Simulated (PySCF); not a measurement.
# BBr₄−: NMR shieldings, spin-spin couplings, relativistic core levels

What do calculations give for the NMR shieldings, spin-spin couplings, relativistic core levels of BBr₄− (`Br[B-](Br)(Br)Br`)?

Programs: PySCF 2.14.0, with routines of our own; each step states its level. All values are computed. Atoms count from 0.

## Step 1: The system as given

5 atoms, charge -1, multiplicity 1; geometry from: GFN2-xTB.

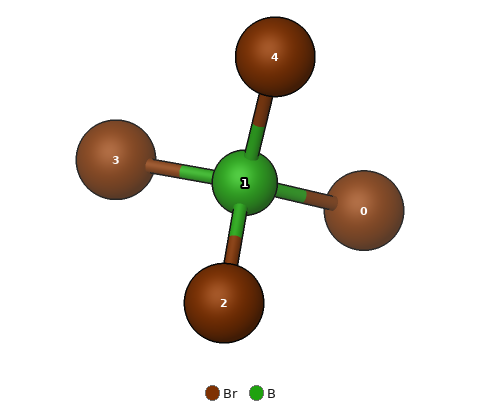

The starting geometry (bromine brown, boron green).

## Step 2: Geometry optimisation at PBE0-D3(BJ)/def2-SVP

Job settings and geometry (Å):

```
{"job": {"xc": "PBE0", "basis": "def2-SVP", "d3": "d3bj", "grid": 1, "maxiter": 30, "shake": 0.01, "kind": "geom"}, "charge": -1, "multiplicity": 1}
Br    -1.342040    -0.878640     1.230910
B     -0.004260    -0.004110    -0.005880
Br     1.461660     0.828860     1.093390
Br    -0.862770     1.437310    -1.118340
Br     0.780980    -1.417400    -1.237970
```

Command:

```console
> OMP_NUM_THREADS=1 python heavy_run.py task.json out
```

One launch serves the whole session: the jobs run in the order shown.

Output:

```text
step   0  E = -10319.23633621  max force = 0.004483
step   1  E = -10319.23657137  max force = 0.002729
step   2  E = -10319.23661756  max force = 0.001220
step   3  E = -10319.23662392  max force = 0.000276
optimisation converged
```

Wall time 64 s (1 thread of Arm Neoverse V2, shared host); peak memory 0.7 GiB.

Step by step:

```
step  energy from step 0 (eV)  largest force component (eV/Å)
   0                   0.0000                          0.2305
   1                  -0.0064                          0.1403
   2                  -0.0077                          0.0627
   3                  -0.0078                          0.0142
```

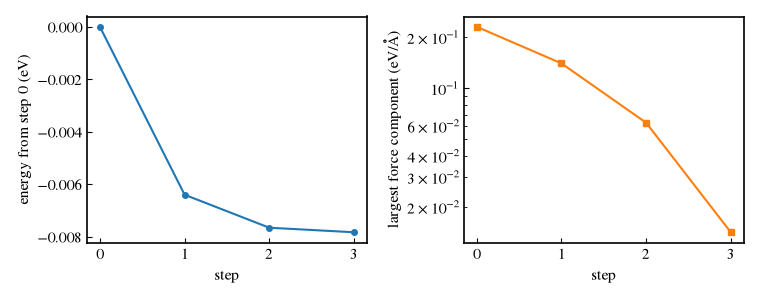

Energy and largest force along the relaxation.

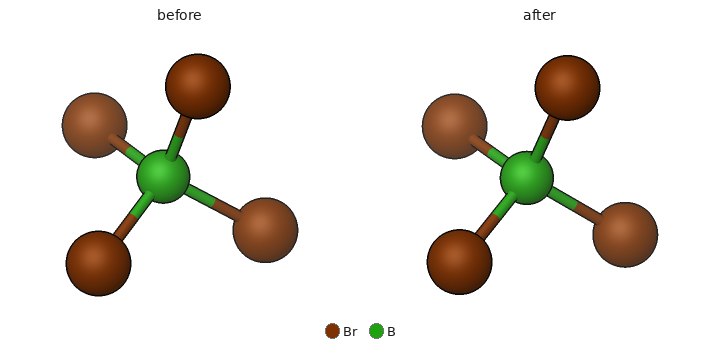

Before and after, at one scale.

Distances of close pairs at the start and the end, largest changes first:

```
  bond  before (Å)  after (Å)  change (Å)
B1–Br2       2.013      2.028      +0.015
B1–Br3       2.013      2.028      +0.015
Br0–B1       2.021      2.028      +0.007
B1–Br4       2.033      2.027      -0.006
```

The end geometry stands in the next job.

```
                         at the end point                value
  point group (found at 0.08 Å tolerance)                   Td
rotational constants (GHz, main isotopes)  0.585, 0.584, 0.584
```

## Step 3: NMR shieldings: PBE/pcJ-1 Br:dyall-v2z, spin–orbit

Job settings and geometry (Å):

```
{"job": {"kind": "hnmr", "xc": "PBE", "basis": {"default": "pcJ-1", "Br": "dyall-v2z"}, "rel": "so"}, "charge": -1, "multiplicity": 1}
Br    -1.325010    -0.834904     1.355748
B      0.018774    -0.013781     0.078092
Br     1.560497     0.774391     1.133474
Br    -0.880015     1.453992    -0.994612
Br     0.718730    -1.439266    -1.181433
```

With the program's defaults for keys left out, this is: PBE/pcJ-1 Br:dyall-v2z GIAO NMR shielding, X2C with spin-orbit coupling, screened-nuclear two-electron part, Gaussian nuclei, gas phase.

Output:

```text
spin-free SCF
coarse grid: 34512 points
cycle   1  E = -10448.8824691019  dE = -9.413e-02  |g| = 5.658e-01  |ddm| = 2.327e+00
cycle   2  E = -10448.8849842116  dE = -2.515e-03  |g| = 3.043e-01  |ddm| = 8.330e-01
cycle   3  E = -10448.8847784667  dE =  2.057e-04  |g| = 3.276e-01  |ddm| = 5.960e-01
cycle   4  E = -10448.9085611821  dE = -2.378e-02  |g| = 6.244e-02  |ddm| = 3.043e-01
cycle   5  E = -10448.9093899079  dE = -8.287e-04  |g| = 3.383e-02  |ddm| = 8.802e-02
cycle   6  E = -10448.9095570633  dE = -1.672e-04  |g| = 2.329e-03  |ddm| = 2.406e-02
cycle   7  E = -10448.9095586472  dE = -1.584e-06  |g| = 3.578e-04  |ddm| = 2.451e-03
final grid: 63504 points
cycle   8  E = -10448.9103213032  dE = -4.939e-07  |g| = 1.985e-03  |ddm| = 1.061e-03
cycle   9  E = -10448.9103213014  dE =  1.812e-09  |g| = 4.856e-04  |ddm| = 4.397e-04
cycle  10  E = -10448.9103212913  dE =  1.017e-08  |g| = 5.249e-04  |ddm| = 4.736e-04
cycle  11  E = -10448.9103213099  dE = -1.867e-08  |g| = 1.202e-04  |ddm| = 3.608e-04
cycle  12  E = -10448.9103213141  dE = -4.191e-09  |g| = 1.096e-05  |ddm| = 1.124e-04
converged SCF energy = -10448.9103213141
two-component SCF
cycle   1  E = -10448.6426512200  dE = -1.045e+04  |FDS-SDF| = 4.393e+01
cycle   2  E = -10449.2231280441  dE = -5.805e-01  |FDS-SDF| = 1.588e-02
cycle   3  E = -10449.2231269860  dE =  1.058e-06  |FDS-SDF| = 5.865e-03
cycle   4  E = -10449.2231252152  dE =  1.771e-06  |FDS-SDF| = 4.689e-03
cycle   5  E = -10449.2231287161  dE = -3.501e-06  |FDS-SDF| = 1.888e-03
cycle   6  E = -10449.2231295448  dE = -8.288e-07  |FDS-SDF| = 7.426e-05
cycle   7  E = -10449.2231295453  dE = -4.093e-10  |FDS-SDF| = 9.814e-06
converged, E = -10449.2231295453

Field gradients (au) and densities at the nuclei (bohr^-3)
atom        Vxx        Vyy        Vzz        centre      nuclear mean
  0 Br    -2.5923    -2.5933     5.1855      40851.564      40791.632
  1 B      0.0001     0.0001    -0.0002         70.945         70.945
  2 Br    -2.5913    -2.5939     5.1852      40851.563      40791.631
  3 Br    -2.5916    -2.5930     5.1846      40851.564      40791.632
  4 Br    -2.5920    -2.5931     5.1850      40851.562      40791.630
without picture change
  0 Br                           5.3573                     66305.883
  2 Br                           5.3570                     66305.882
  3 Br                           5.3563                     66305.883
  4 Br                           5.3568                     66305.880

Core orbital energies (eV)
atom   shell        mean    spread
  0 Br 1s       -13295.844   0.000
  0 Br 2s        -1725.099   0.000
  0 Br 3s         -231.772   0.000
  0 Br 4s          -15.140   0.000
  0 Br 2p1/2     -1552.552   0.000
  0 Br 2p3/2     -1505.539   0.054
  0 Br 3p1/2      -171.870   0.000
  0 Br 3p3/2      -165.066   0.171
  0 Br 3d3/2       -61.258   0.177
  0 Br 3d5/2       -60.207   0.236
  2 Br 1s       -13295.841   0.000
  2 Br 2s        -1725.096   0.000
  2 Br 3s         -231.769   0.000
  2 Br 4s          -15.138   0.000
  2 Br 2p1/2     -1552.549   0.000
  2 Br 2p3/2     -1505.535   0.054
  2 Br 3p1/2      -171.866   0.000
  2 Br 3p3/2      -165.063   0.171
  2 Br 3d3/2       -61.255   0.177
  2 Br 3d5/2       -60.203   0.236
  3 Br 1s       -13295.838   0.000
  3 Br 2s        -1725.094   0.000
  3 Br 3s         -231.767   0.000
  3 Br 4s          -15.136   0.000
  3 Br 2p1/2     -1552.546   0.000
  3 Br 2p3/2     -1505.533   0.054
  3 Br 3p1/2      -171.864   0.000
  3 Br 3p3/2      -165.061   0.171
  3 Br 3d3/2       -61.253   0.177
  3 Br 3d5/2       -60.201   0.236
  4 Br 1s       -13295.848   0.000
  4 Br 2s        -1725.103   0.000
  4 Br 3s         -231.776   0.000
  4 Br 4s          -15.146   0.000
  4 Br 2p1/2     -1552.556   0.000
  4 Br 2p3/2     -1505.543   0.054
  4 Br 3p1/2      -171.874   0.000
  4 Br 3p3/2      -165.070   0.171
  4 Br 3d3/2       -61.262   0.177
  4 Br 3d5/2       -60.211   0.236

Shielding tensors (ppm)
atom      isotropic    diamagn.    paramagn.     s11        s22        s33       span
  0 Br     2443.41     2988.13     -544.73    2184.78    2185.01    2960.43     775.64
  1 B       130.22      179.68      -49.46     130.19     130.21     130.25       0.06
  2 Br     2442.23     2988.13     -545.90    2183.13    2183.59    2959.96     776.83
  3 Br     2441.54     2988.23     -546.69    2182.13    2182.46    2960.03     777.90
  4 Br     2444.35     2988.20     -543.85    2186.64    2186.79    2959.62     772.98
```

It took 1.8 min on 1 thread of Arm Neoverse V2, shared host; peak memory 1.4 GiB.

In short:

```
                       quantity       value
energy from spin-orbit coupling  -0.3128 Eh
```

## Step 4: Spin-spin couplings: PBE/pcJ-1 Br:dyall-v2z, spin–orbit

Job settings and geometry (Å):

```
{"job": {"kind": "hj", "xc": "PBE", "basis": {"default": "pcJ-1", "Br": "dyall-v2z"}, "rel": "so", "atoms": [0]}, "charge": -1, "multiplicity": 1}
Br    -1.325010    -0.834904     1.355748
B      0.018774    -0.013781     0.078092
Br     1.560497     0.774391     1.133474
Br    -0.880015     1.453992    -0.994612
Br     0.718730    -1.439266    -1.181433
```

With the program's defaults for keys left out, this is: PBE/pcJ-1 Br:dyall-v2z indirect spin-spin coupling, X2C with spin-orbit coupling, screened-nuclear two-electron part, Gaussian nuclei, gas phase.

Output:

```text
spin-free SCF
coarse grid: 34512 points
cycle   1  E = -10448.8824691019  dE = -9.413e-02  |g| = 5.658e-01  |ddm| = 2.327e+00
cycle   2  E = -10448.8849842116  dE = -2.515e-03  |g| = 3.043e-01  |ddm| = 8.330e-01
cycle   3  E = -10448.8847784667  dE =  2.057e-04  |g| = 3.276e-01  |ddm| = 5.960e-01
cycle   4  E = -10448.9085611821  dE = -2.378e-02  |g| = 6.244e-02  |ddm| = 3.043e-01
cycle   5  E = -10448.9093899079  dE = -8.287e-04  |g| = 3.383e-02  |ddm| = 8.802e-02
cycle   6  E = -10448.9095570633  dE = -1.672e-04  |g| = 2.329e-03  |ddm| = 2.406e-02
cycle   7  E = -10448.9095586472  dE = -1.584e-06  |g| = 3.578e-04  |ddm| = 2.451e-03
final grid: 63504 points
cycle   8  E = -10448.9103213032  dE = -4.939e-07  |g| = 1.985e-03  |ddm| = 1.061e-03
cycle   9  E = -10448.9103213014  dE =  1.812e-09  |g| = 4.856e-04  |ddm| = 4.397e-04
cycle  10  E = -10448.9103212913  dE =  1.017e-08  |g| = 5.249e-04  |ddm| = 4.736e-04
cycle  11  E = -10448.9103213099  dE = -1.867e-08  |g| = 1.202e-04  |ddm| = 3.608e-04
cycle  12  E = -10448.9103213141  dE = -4.191e-09  |g| = 1.096e-05  |ddm| = 1.124e-04
converged SCF energy = -10448.9103213141
two-component SCF
cycle   1  E = -10448.6426512200  dE = -1.045e+04  |FDS-SDF| = 4.393e+01
cycle   2  E = -10449.2231280441  dE = -5.805e-01  |FDS-SDF| = 1.588e-02
cycle   3  E = -10449.2231269860  dE =  1.058e-06  |FDS-SDF| = 5.865e-03
cycle   4  E = -10449.2231252152  dE =  1.771e-06  |FDS-SDF| = 4.689e-03
cycle   5  E = -10449.2231287161  dE = -3.501e-06  |FDS-SDF| = 1.888e-03
cycle   6  E = -10449.2231295448  dE = -8.288e-07  |FDS-SDF| = 7.426e-05
cycle   7  E = -10449.2231295453  dE = -4.093e-10  |FDS-SDF| = 9.814e-06
converged, E = -10449.2231295453

Indirect spin-spin couplings
  i        j     bonds      J/Hz   K/1e19 T2/J   anisotropy/Hz
  0  79Br   1  11B    1     -151.23     -156.06       188.9
  0  79Br   2  79Br   2      -28.44      -37.46       261.2
  0  79Br   3  79Br   2      -28.68      -37.77       261.3
  0  79Br   4  79Br   2      -28.59      -37.66       260.0
```

Wall time 89 s (1 thread of Arm Neoverse V2, shared host); peak memory 1.3 GiB.

In short:

```
                       quantity       value
energy from spin-orbit coupling  -0.3128 Eh
```

## Step 5: Relativistic core levels: PBE/pcJ-1 Br:dyall-v2z, spin–orbit

Job settings and geometry (Å):

```
{"job": {"kind": "hxps", "xc": "PBE", "basis": {"default": "pcJ-1", "Br": "dyall-v2z"}, "rel": "so", "holes": [[0, "3d"]]}, "charge": -1, "multiplicity": 1}
Br    -1.325010    -0.834904     1.355748
B      0.018774    -0.013781     0.078092
Br     1.560497     0.774391     1.133474
Br    -0.880015     1.453992    -0.994612
Br     0.718730    -1.439266    -1.181433
```

With the program's defaults for keys left out, this is: PBE/pcJ-1 Br:dyall-v2z core ionisation, delta-SCF with one localised hole, X2C with spin-orbit coupling, screened-nuclear two-electron part, Gaussian nuclei, gas phase.

Output:

```text
spin-free SCF
coarse grid: 34512 points
cycle   1  E = -10448.8824691019  dE = -9.413e-02  |g| = 5.658e-01  |ddm| = 2.327e+00
cycle   2  E = -10448.8849842116  dE = -2.515e-03  |g| = 3.043e-01  |ddm| = 8.330e-01
cycle   3  E = -10448.8847784667  dE =  2.057e-04  |g| = 3.276e-01  |ddm| = 5.960e-01
cycle   4  E = -10448.9085611821  dE = -2.378e-02  |g| = 6.244e-02  |ddm| = 3.043e-01
cycle   5  E = -10448.9093899079  dE = -8.287e-04  |g| = 3.383e-02  |ddm| = 8.802e-02
cycle   6  E = -10448.9095570633  dE = -1.672e-04  |g| = 2.329e-03  |ddm| = 2.406e-02
cycle   7  E = -10448.9095586472  dE = -1.584e-06  |g| = 3.578e-04  |ddm| = 2.451e-03
final grid: 63504 points
cycle   8  E = -10448.9103213032  dE = -4.939e-07  |g| = 1.985e-03  |ddm| = 1.061e-03
cycle   9  E = -10448.9103213014  dE =  1.812e-09  |g| = 4.856e-04  |ddm| = 4.397e-04
cycle  10  E = -10448.9103212913  dE =  1.017e-08  |g| = 5.249e-04  |ddm| = 4.736e-04
cycle  11  E = -10448.9103213099  dE = -1.867e-08  |g| = 1.202e-04  |ddm| = 3.608e-04
cycle  12  E = -10448.9103213141  dE = -4.191e-09  |g| = 1.096e-05  |ddm| = 1.124e-04
converged SCF energy = -10448.9103213141
two-component SCF
cycle   1  E = -10448.6426512200  dE = -1.045e+04  |FDS-SDF| = 4.393e+01
cycle   2  E = -10449.2231280441  dE = -5.805e-01  |FDS-SDF| = 1.588e-02
cycle   3  E = -10449.2231269860  dE =  1.058e-06  |FDS-SDF| = 5.865e-03
cycle   4  E = -10449.2231252152  dE =  1.771e-06  |FDS-SDF| = 4.689e-03
cycle   5  E = -10449.2231287161  dE = -3.501e-06  |FDS-SDF| = 1.888e-03
cycle   6  E = -10449.2231295448  dE = -8.288e-07  |FDS-SDF| = 7.426e-05
cycle   7  E = -10449.2231295453  dE = -4.093e-10  |FDS-SDF| = 9.814e-06
converged, E = -10449.2231295453

Field gradients (au) and densities at the nuclei (bohr^-3)
atom        Vxx        Vyy        Vzz        centre      nuclear mean
  0 Br    -2.5923    -2.5933     5.1855      40851.564      40791.632
  1 B      0.0001     0.0001    -0.0002         70.945         70.945
  2 Br    -2.5913    -2.5939     5.1852      40851.563      40791.631
  3 Br    -2.5916    -2.5930     5.1846      40851.564      40791.632
  4 Br    -2.5920    -2.5931     5.1850      40851.562      40791.630
without picture change
  0 Br                           5.3573                     66305.883
  2 Br                           5.3570                     66305.882
  3 Br                           5.3563                     66305.883
  4 Br                           5.3568                     66305.880

Core orbital energies (eV)
atom   shell        mean    spread
  0 Br 1s       -13295.844   0.000
  0 Br 2s        -1725.099   0.000
  0 Br 3s         -231.772   0.000
  0 Br 4s          -15.140   0.000
  0 Br 2p1/2     -1552.552   0.000
  0 Br 2p3/2     -1505.539   0.054
  0 Br 3p1/2      -171.870   0.000
  0 Br 3p3/2      -165.066   0.171
  0 Br 3d3/2       -61.258   0.177
  0 Br 3d5/2       -60.207   0.236
  2 Br 1s       -13295.841   0.000
  2 Br 2s        -1725.096   0.000
  2 Br 3s         -231.769   0.000
  2 Br 4s          -15.138   0.000
  2 Br 2p1/2     -1552.549   0.000
  2 Br 2p3/2     -1505.535   0.054
  2 Br 3p1/2      -171.866   0.000
  2 Br 3p3/2      -165.063   0.171
  2 Br 3d3/2       -61.255   0.177
  2 Br 3d5/2       -60.203   0.236
  3 Br 1s       -13295.838   0.000
  3 Br 2s        -1725.094   0.000
  3 Br 3s         -231.767   0.000
  3 Br 4s          -15.136   0.000
  3 Br 2p1/2     -1552.546   0.000
  3 Br 2p3/2     -1505.533   0.054
  3 Br 3p1/2      -171.864   0.000
  3 Br 3p3/2      -165.061   0.171
  3 Br 3d3/2       -61.253   0.177
  3 Br 3d5/2       -60.201   0.236
  4 Br 1s       -13295.848   0.000
  4 Br 2s        -1725.103   0.000
  4 Br 3s         -231.776   0.000
  4 Br 4s          -15.146   0.000
  4 Br 2p1/2     -1552.556   0.000
  4 Br 2p3/2     -1505.543   0.054
  4 Br 3p1/2      -171.874   0.000
  4 Br 3p3/2      -165.070   0.171
  4 Br 3d3/2       -61.262   0.177
  4 Br 3d5/2       -60.211   0.236

hole in 3d5/2 of atom 0
cycle   1  E = -10446.2509985654  dE = -1.045e+04  |FDS-SDF| = 2.217e+00
cycle   2  E = -10445.9651557875  dE =  2.858e-01  |FDS-SDF| = 2.848e+00
cycle   3  E = -10446.5580089289  dE = -5.929e-01  |FDS-SDF| = 5.105e-01
cycle   4  E = -10446.5947230782  dE = -3.671e-02  |FDS-SDF| = 3.458e-01
cycle   5  E = -10446.6242616825  dE = -2.954e-02  |FDS-SDF| = 4.792e-02
cycle   6  E = -10446.6247104211  dE = -4.487e-04  |FDS-SDF| = 1.773e-02
cycle   7  E = -10446.6247702241  dE = -5.980e-05  |FDS-SDF| = 2.727e-03
cycle   8  E = -10446.6247718104  dE = -1.586e-06  |FDS-SDF| = 5.321e-04
cycle   9  E = -10446.6247718736  dE = -6.318e-08  |FDS-SDF| = 1.087e-04
converged, E = -10446.6247718736

Core binding energies (eV)
atom   line    delta-SCF   -orbital   splitting
  0 Br 3d5/2      70.735      60.21     1.051
```

Run time: 71 s. Hardware: 1 thread of Arm Neoverse V2, shared host; peak memory 1.4 GiB.

From this job:

```
                       quantity       value
energy from spin-orbit coupling  -0.3128 Eh
```

## Step 6: NMR shieldings: PBE/pcJ-1 Br:dyall-v2z, non-relativistic

Job settings and geometry (Å):

```
{"job": {"kind": "hnmr", "xc": "PBE", "basis": {"default": "pcJ-1", "Br": "dyall-v2z"}, "rel": "nr"}, "charge": -1, "multiplicity": 1}
Br    -1.325010    -0.834904     1.355748
B      0.018774    -0.013781     0.078092
Br     1.560497     0.774391     1.133474
Br    -0.880015     1.453992    -0.994612
Br     0.718730    -1.439266    -1.181433
```

Level: PBE/pcJ-1 Br:dyall-v2z GIAO NMR shielding, non-relativistic, Gaussian nuclei, gas phase.

Output:

```text
non-relativistic SCF
coarse grid: 34512 points
cycle   1  E = -10320.0509467974  dE = -8.520e+01  |g| = 5.157e+00  |ddm| = 2.644e+00
cycle   2  E = -10320.0854635773  dE = -3.452e-02  |g| = 2.079e+00  |ddm| = 6.134e-01
cycle   3  E = -10320.1555410593  dE = -7.008e-02  |g| = 1.050e+00  |ddm| = 4.836e-01
cycle   4  E = -10320.1907852452  dE = -3.524e-02  |g| = 1.080e-01  |ddm| = 3.225e-01
cycle   5  E = -10320.1914380404  dE = -6.528e-04  |g| = 5.914e-02  |ddm| = 1.299e-01
cycle   6  E = -10320.1924080318  dE = -9.700e-04  |g| = 1.120e-02  |ddm| = 6.135e-02
cycle   7  E = -10320.1924378680  dE = -2.984e-05  |g| = 5.899e-04  |ddm| = 1.209e-02
cycle   8  E = -10320.1924379426  dE = -7.465e-08  |g| = 8.454e-05  |ddm| = 6.910e-04
final grid: 63504 points
cycle   9  E = -10320.1923938071  dE = -5.230e-08  |g| = 1.309e-04  |ddm| = 9.720e-04
cycle  10  E = -10320.1923937948  dE =  1.230e-08  |g| = 2.368e-04  |ddm| = 3.277e-04
cycle  11  E = -10320.1923938103  dE = -1.544e-08  |g| = 3.872e-05  |ddm| = 2.471e-04
cycle  12  E = -10320.1923938106  dE = -2.947e-10  |g| = 1.780e-05  |ddm| = 4.740e-05
converged SCF energy = -10320.1923938106
check of the scalar solution
cycle   1  E = -10320.1923938106  dE = -1.032e+04  |FDS-SDF| = 1.780e-05
cycle   2  E = -10320.1923938106  dE =  2.183e-11  |FDS-SDF| = 2.521e-05
converged, E = -10320.1923938106

Field gradients (au) and densities at the nuclei (bohr^-3)
atom        Vxx        Vyy        Vzz        centre      nuclear mean
  0 Br    -2.4494    -2.4504     4.8999      29280.727      29256.889
  1 B      0.0001     0.0001    -0.0002         70.715         70.714
  2 Br    -2.4486    -2.4511     4.8997      29280.727      29256.889
  3 Br    -2.4489    -2.4502     4.8991      29280.727      29256.889
  4 Br    -2.4491    -2.4502     4.8994      29280.726      29256.888

Core orbital energies (eV)
atom   shell        mean    spread
  0 Br 1s       -13081.487   0.000
  0 Br 2s        -1675.439   0.000
  0 Br 3s         -223.598   0.000
  0 Br 4s          -14.566   0.000
  0 Br 2p        -1509.650   0.079
  0 Br 3p         -165.618   0.256
  0 Br 3d          -62.301   0.260
  2 Br 1s       -13081.484   0.000
  2 Br 2s        -1675.436   0.000
  2 Br 3s         -223.595   0.000
  2 Br 4s          -14.564   0.000
  2 Br 2p        -1509.646   0.079
  2 Br 3p         -165.614   0.256
  2 Br 3d          -62.297   0.260
  3 Br 1s       -13081.481   0.000
  3 Br 2s        -1675.433   0.000
  3 Br 3s         -223.592   0.000
  3 Br 4s          -14.561   0.000
  3 Br 2p        -1509.644   0.079
  3 Br 3p         -165.612   0.256
  3 Br 3d          -62.295   0.260
  4 Br 1s       -13081.491   0.000
  4 Br 2s        -1675.443   0.000
  4 Br 3s         -223.602   0.000
  4 Br 4s          -14.572   0.000
  4 Br 2p        -1509.654   0.079
  4 Br 3p         -165.622   0.256
  4 Br 3d          -62.305   0.260

Shielding tensors (ppm)
atom      isotropic    diamagn.    paramagn.     s11        s22        s33       span
  0 Br     2142.44     3124.03     -981.59    1863.92    1864.18    2699.24     835.32
  1 B        72.46      179.37     -106.91      72.36      72.46      72.57       0.22
  2 Br     2141.31     3124.02     -982.72    1862.33    1862.82    2698.76     836.43
  3 Br     2140.66     3124.13     -983.47    1861.40    1861.75    2698.82     837.42
  4 Br     2143.45     3124.10     -980.65    1865.89    1866.03    2698.42     832.53
```

It took 23 s on 1 thread of Arm Neoverse V2, shared host; peak memory 1.2 GiB.

## Step 7: Spin-spin couplings: PBE/pcJ-1 Br:dyall-v2z, non-relativistic

Job settings and geometry (Å):

```
{"job": {"kind": "hj", "xc": "PBE", "basis": {"default": "pcJ-1", "Br": "dyall-v2z"}, "rel": "nr", "atoms": [0]}, "charge": -1, "multiplicity": 1}
Br    -1.325010    -0.834904     1.355748
B      0.018774    -0.013781     0.078092
Br     1.560497     0.774391     1.133474
Br    -0.880015     1.453992    -0.994612
Br     0.718730    -1.439266    -1.181433
```

Method: PBE/pcJ-1 Br:dyall-v2z indirect spin-spin coupling, non-relativistic, Gaussian nuclei, gas phase.

Output:

```text
non-relativistic SCF
coarse grid: 34512 points
cycle   1  E = -10320.0509467974  dE = -8.520e+01  |g| = 5.157e+00  |ddm| = 2.644e+00
cycle   2  E = -10320.0854635773  dE = -3.452e-02  |g| = 2.079e+00  |ddm| = 6.134e-01
cycle   3  E = -10320.1555410593  dE = -7.008e-02  |g| = 1.050e+00  |ddm| = 4.836e-01
cycle   4  E = -10320.1907852452  dE = -3.524e-02  |g| = 1.080e-01  |ddm| = 3.225e-01
cycle   5  E = -10320.1914380404  dE = -6.528e-04  |g| = 5.914e-02  |ddm| = 1.299e-01
cycle   6  E = -10320.1924080318  dE = -9.700e-04  |g| = 1.120e-02  |ddm| = 6.135e-02
cycle   7  E = -10320.1924378680  dE = -2.984e-05  |g| = 5.899e-04  |ddm| = 1.209e-02
cycle   8  E = -10320.1924379426  dE = -7.465e-08  |g| = 8.454e-05  |ddm| = 6.910e-04
final grid: 63504 points
cycle   9  E = -10320.1923938071  dE = -5.230e-08  |g| = 1.309e-04  |ddm| = 9.720e-04
cycle  10  E = -10320.1923937948  dE =  1.230e-08  |g| = 2.368e-04  |ddm| = 3.277e-04
cycle  11  E = -10320.1923938103  dE = -1.544e-08  |g| = 3.872e-05  |ddm| = 2.471e-04
cycle  12  E = -10320.1923938106  dE = -2.947e-10  |g| = 1.780e-05  |ddm| = 4.740e-05
converged SCF energy = -10320.1923938106
two-component SCF
cycle   1  E = -10320.1923938106  dE = -1.032e+04  |FDS-SDF| = 1.780e-05
cycle   2  E = -10320.1923938106  dE = -4.911e-11  |FDS-SDF| = 2.521e-05
converged, E = -10320.1923938106

Indirect spin-spin couplings
  i        j     bonds      J/Hz   K/1e19 T2/J   anisotropy/Hz
  0  79Br   1  11B    1     -144.10     -148.70       229.9
  0  79Br   2  79Br   2      -24.07      -31.71       256.6
  0  79Br   3  79Br   2      -24.29      -31.99       256.7
  0  79Br   4  79Br   2      -24.24      -31.93       255.8
```

It took 23 s on 1 thread of Arm Neoverse V2, shared host; peak memory 1.1 GiB.

(Part 1 of 3 ends here.)
